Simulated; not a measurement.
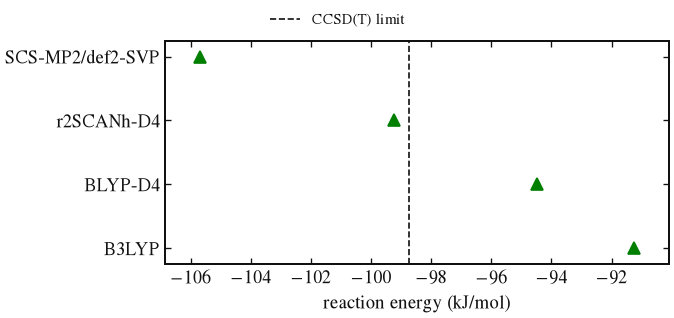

Electronic reaction energy of Al₂NH₅ ([NH2][AlH][AlH2]) + BH₃S (BS) → AlBNH₅S (B[S][AlH][NH2]) + AlH₃ ([AlH3]) (SMILES in brackets) at several levels (functionals in def2-TZVPP unless a basis is named), isolated molecules at PBE0-D4 triple-zeta geometries, minima by their frequencies, no zero-point or thermal terms. The line is frozen-core CCSD(T) at the basis limit (MP2 extrapolated from triple and quadruple zeta, plus CCSD(T) less MP2 in a smaller set). No dispersion term is added to B3LYP. The distance of SCS-MP2/def2-SVP to the limit includes basis error.

**What do zero-point energy and temperature add?**

Zero-point change −4.8 kJ/mol; at 298.15 K and 1 bar the CCSD(T) limit plus thermal terms gives an enthalpy of reaction of −103.1 and a free energy of −93.6 kJ/mol (harmonic PBE0-D4 modes, ideal gas).

**What range do the values span, the line included?**

From −105.7 kJ/mol (SCS-MP2/def2-SVP) to −91.2 kJ/mol (B3LYP).

Known limits of this run: one conformer of each flexible molecule.
